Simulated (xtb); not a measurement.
**GFN0-xTB run of GeSi2H6Cl2 (Ge(SiH3)2Cl2)**

Aim: the energy change on altering one bond length of GeSi2H6Cl2 (Ge(SiH3)2Cl2) at GFN0-xTB, from 2 runs. 

The calculation is run with xtb 6.7.1.

10 further runs of the same task are left out: 10 set aside as unsound or not needed.

## 1. Starting point

GeSi2H6Cl2 has 11 atoms, charge 0, and is taken as a singlet. As SMILES, `[SiH3][Ge]([SiH3])([Cl])[Cl]`. The shape comes from GFN2-xTB, which is rough for such elements, and wasn't checked as a minimum.

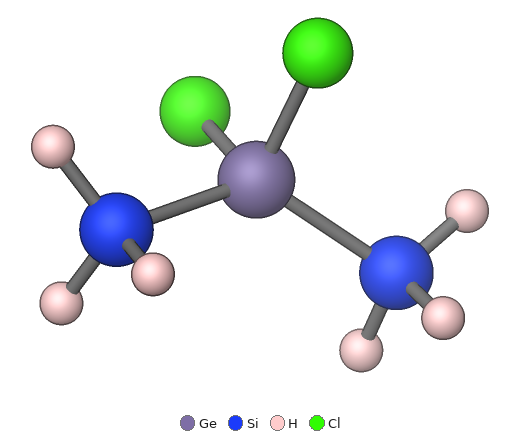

The structure, seen from a chosen angle (germanium purple, silicon blue, hydrogen pink, chlorine green).

## 2. Energy and gradient at GFN0-xTB

The input, mol.xyz:

```xyz
11

Ge    -0.49813000     0.00049000    -0.35389000
Si    -0.94303000    -0.01211000     2.02561000
H     -0.41314000    -1.25443000     2.58852000
H     -2.37289000     0.09229000     2.30788000
H     -0.23610000     1.12003000     2.62633000
Si     1.60227000     0.00923000    -1.55760000
H      2.32148000    -1.22433000    -1.23858000
H      2.38941000     1.15125000    -1.09066000
H      1.39695000     0.10604000    -3.00089000
Cl    -1.62265000     1.69531000    -1.14344000
Cl    -1.62416000    -1.68377000    -1.16329000
```

Run with:

```bash
$ xtb --grad --gfn 0 -- mol.xyz > mol.out
```

The log of the run:

```text
* xtb version 6.7.1
[...]
          :  # basis functions                  62          :
[...]
          :  # electrons                        32          :
[...]
 Zeroth order Hamiltonian       ...        0 min,  0.000 sec (  9.366%)
[...]
         ::                     SUMMARY                     ::
         :::::::::::::::::::::::::::::::::::::::::::::::::::::
         :: total energy             -17.708468395869 Eh    ::
         :: gradient norm              0.029624955241 Eh/a0 ::
         :: HOMO-LUMO gap              3.134906037450 eV    ::
         ::.................................................::
         :: H0 energy                -17.632446719493 Eh    ::
         :: repulsion energy           0.081055007199 Eh    ::
         :: electrostat energy        -0.153262830818 Eh    ::
         :: -> Gsolv                   0.000000000000 Eh    ::
         ::    -> Gsasa                0.000000000000 Eh    ::
         ::    -> Gshift               0.000000000000 Eh    ::
         :: dispersion energy         -0.003813852758 Eh    ::
         :: short-range corr.          0.000000000000 Eh    ::
         :: add. restraining           0.000000000000 Eh    ::
         :: total charge              -0.000000000000 e     ::
         :::::::::::::::::::::::::::::::::::::::::::::::::::::
[...]
        16        2.0000           -0.3793955             -10.3239 (HOMO)
        17                         -0.2641899              -7.1890 (LUMO)
[...]
     #   Z          covCN         q      C6AA      α(0)
     1  32 Ge       3.439     0.495   181.151    24.245
     2  14 Si       3.664     0.376   141.907    22.035
     3   1 H        0.918    -0.100     5.576     3.693
     4   1 H        0.919    -0.077     4.835     3.439
     5   1 H        0.918    -0.103     5.662     3.722
     6  14 Si       3.664     0.376   141.903    22.035
     7   1 H        0.918    -0.101     5.585     3.696
     8   1 H        0.918    -0.103     5.656     3.720
     9   1 H        0.919    -0.077     4.835     3.439
    10  17 Cl       0.813    -0.343   108.019    15.887
    11  17 Cl       0.813    -0.343   108.018    15.886
[...]
     #   Z sym  total        # sym  WBO       # sym  WBO       # sym  WBO
 ---------------------------------------------------------------------------
     1  32 Ge   4.075 --    11 Cl   1.079    10 Cl   1.079     2 Si   0.805
                             6 Si   0.805
     2  14 Si   3.609 --     5 H    0.849     3 H    0.849     4 H    0.846
                             1 Ge   0.805     6 Si   0.148
     3   1 H    0.909 --     2 Si   0.849
     4   1 H    0.907 --     2 Si   0.846
     5   1 H    0.909 --     2 Si   0.849
     6  14 Si   3.609 --     8 H    0.849     7 H    0.849     9 H    0.846
                             1 Ge   0.805     2 Si   0.148
     7   1 H    0.909 --     6 Si   0.849
     8   1 H    0.909 --     6 Si   0.849
     9   1 H    0.907 --     6 Si   0.846
    10  17 Cl   1.235 --     1 Ge   1.079
[...]
          | TOTAL ENERGY              -17.708468395869 Eh   |
          | GRADIENT NORM               0.029624955241 Eh/α |
          | HOMO-LUMO GAP               3.134906037450 eV   |
           -------------------------------------------------
[...]
```

Standard error:

```text
normal termination of xtb
```

It took 0.033 s on 1 thread of Intel Xeon 6975P-C (Granite Rapids), shared host.

## 3. The distorted shape at the same level

The input, .CHRG:

```
0
```

The input, .UHF:

```
0
```

The input, input.xyz:

```xyz
11
start
Ge    -1.54831    -0.00388     0.24795
Si    -1.99321    -0.01648     2.62745
H     -1.46332    -1.25880     3.19036
H     -3.42307     0.08792     2.90972
H     -1.28628     1.11566     3.22817
Si     1.60227     0.00923    -1.55760
H      2.32148    -1.22433    -1.23858
H      2.38941     1.15125    -1.09066
H      1.39695     0.10604    -3.00089
Cl    -2.67283     1.69094    -0.54160
Cl    -2.67434    -1.68814    -0.56145
```

Run with:

```bash
$ xtb input.xyz --grad --gfn 0 --json > xtb.out 2> xtb.err
```

The log of the run:

```text
* xtb version 6.7.1
[...]
          :  # basis functions                  62          :
[...]
          :  # electrons                        32          :
[...]
 Zeroth order Hamiltonian       ...        0 min,  0.000 sec (  9.397%)
[...]
         ::                     SUMMARY                     ::
         :::::::::::::::::::::::::::::::::::::::::::::::::::::
         :: total energy             -17.642898590717 Eh    ::
         :: gradient norm              0.049066135580 Eh/a0 ::
         :: HOMO-LUMO gap              1.147020670916 eV    ::
         ::.................................................::
         :: H0 energy                -17.556522264298 Eh    ::
         :: repulsion energy           0.074786865582 Eh    ::
         :: electrostat energy        -0.157532424699 Eh    ::
         :: -> Gsolv                   0.000000000000 Eh    ::
         ::    -> Gsasa                0.000000000000 Eh    ::
         ::    -> Gshift               0.000000000000 Eh    ::
         :: dispersion energy         -0.003630767302 Eh    ::
         :: short-range corr.          0.000000000000 Eh    ::
         :: add. restraining           0.000000000000 Eh    ::
         :: total charge               0.000000000000 e     ::
         :::::::::::::::::::::::::::::::::::::::::::::::::::::
[...]
        16        2.0000           -0.3562617              -9.6944 (HOMO)
        17                         -0.3141095              -8.5474 (LUMO)
[...]
     #   Z          covCN         q      C6AA      α(0)
     1  32 Ge       2.533     0.499   225.085    29.210
     2  14 Si       3.664     0.377   141.869    22.032
     3   1 H        0.918    -0.105     5.727     3.743
     4   1 H        0.919    -0.081     4.947     3.479
     5   1 H        0.918    -0.107     5.820     3.773
     6  14 Si       2.757     0.432   202.352    30.492
     7   1 H        0.918    -0.112     5.992     3.828
     8   1 H        0.918    -0.113     6.027     3.839
     9   1 H        0.919    -0.100     5.571     3.692
    10  17 Cl       0.813    -0.345   108.101    15.893
    11  17 Cl       0.813    -0.345   108.100    15.893
[...]
     #   Z sym  total        # sym  WBO       # sym  WBO       # sym  WBO
 ---------------------------------------------------------------------------
     1  32 Ge   3.743 --    11 Cl   1.123    10 Cl   1.123     2 Si   0.927
                             6 Si   0.372
     2  14 Si   3.581 --     1 Ge   0.927     5 H    0.851     3 H    0.851
                             4 H    0.846
     3   1 H    0.908 --     2 Si   0.851
     4   1 H    0.908 --     2 Si   0.846
     5   1 H    0.908 --     2 Si   0.851
     6  14 Si   3.115 --     8 H    0.891     7 H    0.891     9 H    0.891
                             1 Ge   0.372
     7   1 H    0.919 --     6 Si   0.891
     8   1 H    0.919 --     6 Si   0.891
     9   1 H    0.922 --     6 Si   0.891
    10  17 Cl   1.261 --     1 Ge   1.123
[...]
          | TOTAL ENERGY              -17.642898590717 Eh   |
          | GRADIENT NORM               0.049066135580 Eh/α |
          | HOMO-LUMO GAP               1.147020670916 eV   |
           -------------------------------------------------
[...]
```

Standard error:

```text
normal termination of xtb
```

Wall time 0.033 s (1 thread of Intel Xeon 6975P-C (Granite Rapids), shared host).

## 4. Summary of results

Level: GFN0-xTB.

```
                                                           quantity          value
                                          first shape: total energy   -17.70847 Eh
                                         first shape: dipole moment         2.38 D
                                           first shape: HOMO energy      -10.32 eV
                                           first shape: LUMO energy       -7.19 eV
                                         first shape: HOMO–LUMO gap        3.13 eV
                                     first shape: dispersion energy  -10.01 kJ/mol
                              first shape: largest force on an atom     0.919 eV/Å
                        first shape: mean polarisability (D4 model)    121.8 bohr³
                                      distorted shape: total energy   -17.64290 Eh
                                     distorted shape: dipole moment         8.67 D
                                       distorted shape: HOMO energy       -9.69 eV
                                       distorted shape: LUMO energy       -8.55 eV
                                     distorted shape: HOMO–LUMO gap        1.15 eV
                                 distorted shape: dispersion energy   -9.53 kJ/mol
                          distorted shape: largest force on an atom     2.067 eV/Å
                    distorted shape: mean polarisability (D4 model)    135.9 bohr³
energy change with the Ge1–Si6 bond stretched from 2.421 to 3.631 Å       1.784 eV
```

With the Ge1–Si6 bond stretched from 2.421 to 3.631 Å the energy rises by 1.78 eV (172 kJ/mol). The first shape isn't relaxed at this level, so the change isn't measured from a minimum. The largest force (first shape) is 0.92 eV/Å: the shape isn't a stationary point for this species at this level.
